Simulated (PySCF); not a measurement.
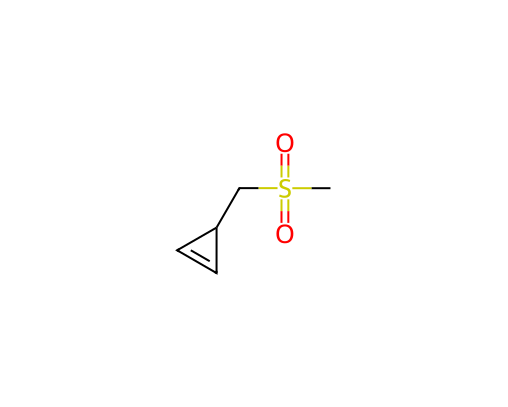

2D structure.

**Transcribe the drawing into SMILES.**

CS(=O)(=O)CC1C=C1

**What is the molecular formula?**

C5H8O2S.

**An optimisation with GFN2-xTB gave a structure of which point group?**

C1. Other conformers may differ.

More results for the same structure follow; atom numbers are the same in all pictures, views and colours differ. The geometry was computed by an optimisation with GFN2-xTB. No frequency run is at hand to confirm it as a minimum.

### Shape

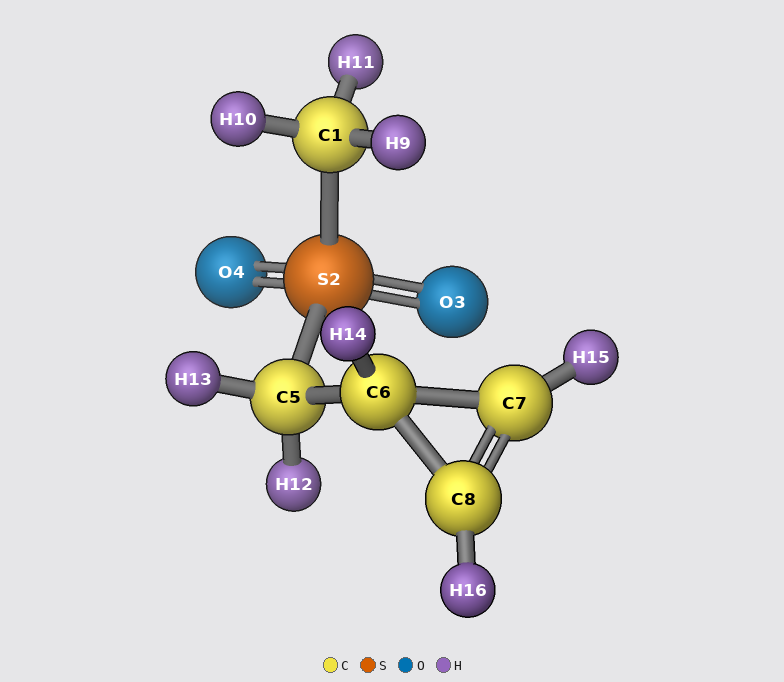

The atoms are numbered. No frequency run is at hand to confirm it as a minimum.

Give the bond lengths.

```json
{"bond": "C1–S2", "length (Å)": "1.819", "order": "single"}
{"bond": "C1–H9", "length (Å)": "1.081", "order": "single"}
{"bond": "C1–H10", "length (Å)": "1.082", "order": "single"}
{"bond": "C1–H11", "length (Å)": "1.083", "order": "single"}
{"bond": "S2–O3", "length (Å)": "1.438", "order": "double"}
{"bond": "S2–O4", "length (Å)": "1.438", "order": "double"}
{"bond": "S2–C5", "length (Å)": "1.829", "order": "single"}
{"bond": "C5–C6", "length (Å)": "1.506", "order": "single"}
{"bond": "C5–H12", "length (Å)": "1.088", "order": "single"}
{"bond": "C5–H13", "length (Å)": "1.086", "order": "single"}
{"bond": "C6–C7", "length (Å)": "1.504", "order": "single"}
{"bond": "C6–C8", "length (Å)": "1.501", "order": "single"}
{"bond": "C6–H14", "length (Å)": "1.088", "order": "single"}
{"bond": "C7–C8", "length (Å)": "1.298", "order": "double"}
{"bond": "C7–H15", "length (Å)": "1.060", "order": "single"}
{"bond": "C8–H16", "length (Å)": "1.061", "order": "single"}
```

### Electronic properties

No frequency run is at hand to confirm it as a minimum. Level of theory: PBE0/pcSseg-1, gas phase (PySCF 2.14.0).

**Give the HOMO energy (Kohn–Sham orbital) at this level.**

−7.65 eV.

**What is the HOMO–LUMO gap?**

7.31 eV.

**Estimate the dipole moment.**

4.60 D.

### NMR shielding

The questions are on isotropic NMR shieldings of the O atoms. No frequency run is at hand to confirm it as a minimum. Method: GIAO PBE0/pcSseg-1 NMR shielding, non-relativistic, gas phase (PySCF 2.14.0).

Give the isotropic NMR shieldings of the O atoms atom by atom.

```csv
atom,σ (ppm)
O3,124.1
O4,100.4
```

### Quadrupole coupling

No frequency run is at hand to confirm it as a minimum. Electric field gradients from the ground-state density, PBE0/pcSseg-1 (PySCF 2.14.0), non-relativistic apart from any core potentials.

Give the largest field-gradient component, the quadrupole coupling constant and the asymmetry for 33S at S2 (Q = −67.81 mb), 17O at O3 (Q = −25.6 mb), 17O at O4 (Q = −25.6 mb), 2H at H9 (Q = 2.86 mb), 2H at H10 (Q = 2.86 mb), 2H at H11 (Q = 2.86 mb), 2H at H12 (Q = 2.86 mb).

```
atom  V_zz (a.u.)  e²qQ/h (MHz)     η
  S2        0.172         −2.73  0.64
  O3        1.349         −8.12  0.08
  O4        1.340         −8.06  0.04
  H9        0.321         0.216  0.03
 H10        0.321         0.216  0.04
 H11        0.320         0.215  0.04
 H12        0.306         0.206  0.03
```

The PBE0/pcSseg-1 NMR shielding run behind this (16 atoms in its input) needed 54 s (wall time) on one thread (processor not recorded).
